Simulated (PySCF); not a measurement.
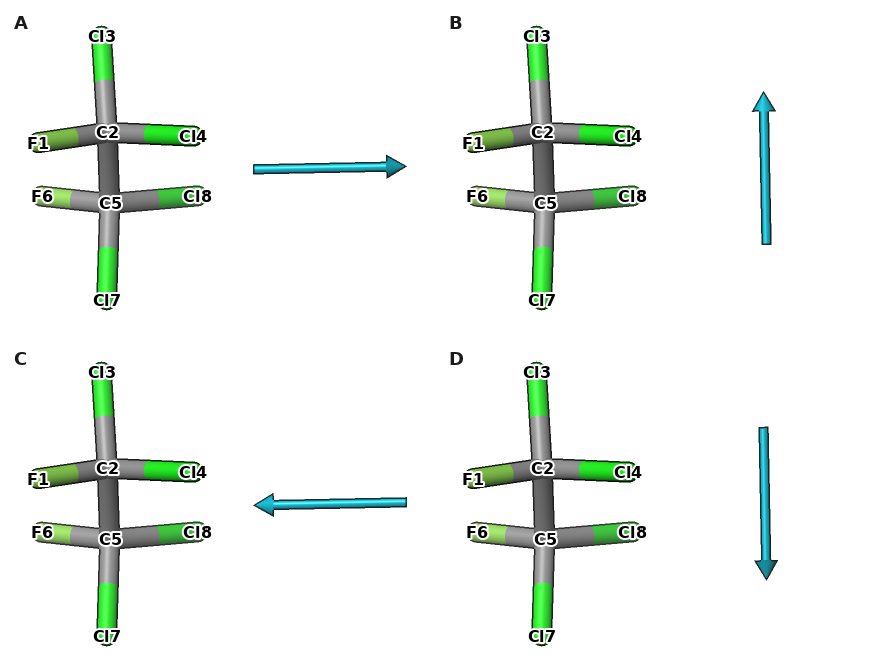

The same molecule four times, each with an arrow. Computed geometry: PBE0-D3(BJ)/def2-TZVP optimisation. No frequency run is at hand to confirm it as a minimum. Level of theory: WP04/pcSseg-2 in chloroform (IEF-PCM) (PySCF 2.14.0).

Which arrow points along the dipole moment, from the negative to the positive end?

A. The dipole moment is 1.06 D; it points from the side of F1, F6 to the side of Cl4, Cl8 (the outermost atoms at the two ends).

Time and hardware: the WP04/pcSseg-2 NMR shielding run behind this (8 atoms in its input) took 68 s on one thread of Intel Xeon Platinum 8259CL, with a peak memory of 1.4 GiB. The host was shared, so the time is rough.
